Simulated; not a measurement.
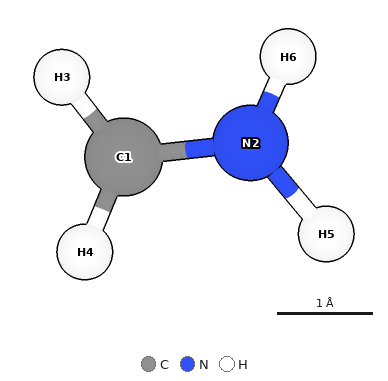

Fig. 1: The input geometry (ball-and-stick view, seen on its broad side; atoms are numbered from 1 in the order of the input). Bond lengths as drawn: C–H 1.08 Å, C–N 1.39 Å and H–N 1.01 to 1.31 Å.

# Single-point calculation of CH₄N

The run: single-point calculation of CH₄N, multiplicity 2, SMILES [CH2]N. Method and program: BCCD(T)/6-31G**, UHF.

A bond length was changed on purpose from its optimised value.

**What the program printed**
```
Functional definition: HF
  name "HF"
  exchange = exact_x
  correlation = 0
496 factors; integrals over basis functions are off by at most 7.1e-4 eV
mean field evaluation 1: about -2571.1844 eV, gradient 1.6e1 eV
mean field evaluation 2: about -2571.2092 eV, gradient 1.6e1 eV
mean field evaluation 4: about -2572.6509 eV, gradient 2.4e0 eV
mean field evaluation 8: about -2572.7274 eV, gradient 2.3e-1 eV
mean field evaluation 16: about -2572.4038 eV, gradient 6.5e0 eV
mean field evaluation 32: about -2569.4230 eV, gradient 3.5e-1 eV
mean field evaluation 64: about -2569.3972 eV, gradient 1.6e-4 eV
mean field -2572.72914471 eV, -94.5460522097 hartree, gradient 2.7e-6 eV, S^2 0.763044; 1 other end points of the search recorded, 0 dependent functions left out
determinant -2572.72914471 eV, -94.5460522097 hartree, with singles and doubles -2581.80761133 eV, -94.8796797043 hartree
determinant -2569.39719559 eV, -94.4236053378 hartree, with singles and doubles -2578.94027322 eV, -94.7743069724 hartree
2 core orbitals not correlated: weight in the atoms' cores, before any rotation towards them, 1.000 or more for the frozen orbitals, at most 0.000 for the correlated occupied ones
reference -2572.72914471 eV, -94.5460522097 hartree; 7, 6 occupied and 41, 42 virtual orbitals, 496 factors
second order -8.30507586 eV of doubles, -0.00000000 eV of singles
cycle   1  -9.06497988 eV  change    1.3e-2 eV  update   6.7e-3
cycle   2  -9.06537313 eV  change   -3.9e-4 eV  update   2.3e-3
cycle   3  -9.06482342 eV  change    5.5e-4 eV  update   1.5e-3
cycle   4  -9.06423017 eV  change    5.9e-4 eV  update   9.7e-4
cycle   5  -9.06448835 eV  change   -2.6e-4 eV  update   4.6e-4
cycle   6  -9.06470228 eV  change   -2.1e-4 eV  update   2.5e-4
cycle   7  -9.06463695 eV  change    6.5e-5 eV  update   1.3e-4
cycle   8  -9.06465868 eV  change   -2.2e-5 eV  update   5.8e-5
cycle   9  -9.06464013 eV  change    1.9e-5 eV  update   1.9e-5
cycle  10  -9.06463878 eV  change    1.3e-6 eV  update   5.8e-6
perturbative correction -0.25368078 eV, -0.0093225966 hartree
Total energy: -2582.04746427 eV, -94.8884941374 hartree
```

This output came from the following input.

**Input**
```yaml
crystal:
  periodic: [false, false, false]
  atoms:
    - {symbol: C, position_ang: [-0.569496, -0.641659, -0.039852]}
    - {symbol: "N", position_ang: [0.118804, 0.474141, 0.409648]}
    - {symbol: H, position_ang: [-1.535096, -0.833259, 0.408148]}
    - {symbol: H, position_ang: [0.025604, -1.483159, -0.368052]}
    - {symbol: H, position_ang: [1.200400, 0.778600, -0.264400]}
    - {symbol: H, position_ang: [-0.446096, 1.290041, 0.585948]}
basis:
  gaussian: {orbitals: 6-31G_st__st_.json}
correlation: {method: bccd_t}
magnetization: {spin_polarized: true, initial_magnetization: 1}
```

Command:
```bash
dft run input.yaml --threads 1 --pin off --max-ram 2610MiB --events-out events.jsonl --progress --plain --runs-dir runs
```

**Summary**

```csv
quantity,value
outcome,converged
total energy,−94.888494 hartree
SCF energy,−94.546052 hartree
MP2 energy,−94.851258 hartree
correlation energy,−0.342442 hartree
(T) correction,−0.009323 hartree
basis functions,50
T1 diagnostic,0.018
⟨S²⟩,0.763
SCF solution under orbital rotations,stable
hardware,"1 thread of AMD EPYC (Zen 3), 24 GiB of memory available, shared host"
wall time,2.8 s
peak memory,0.21 GiB
```
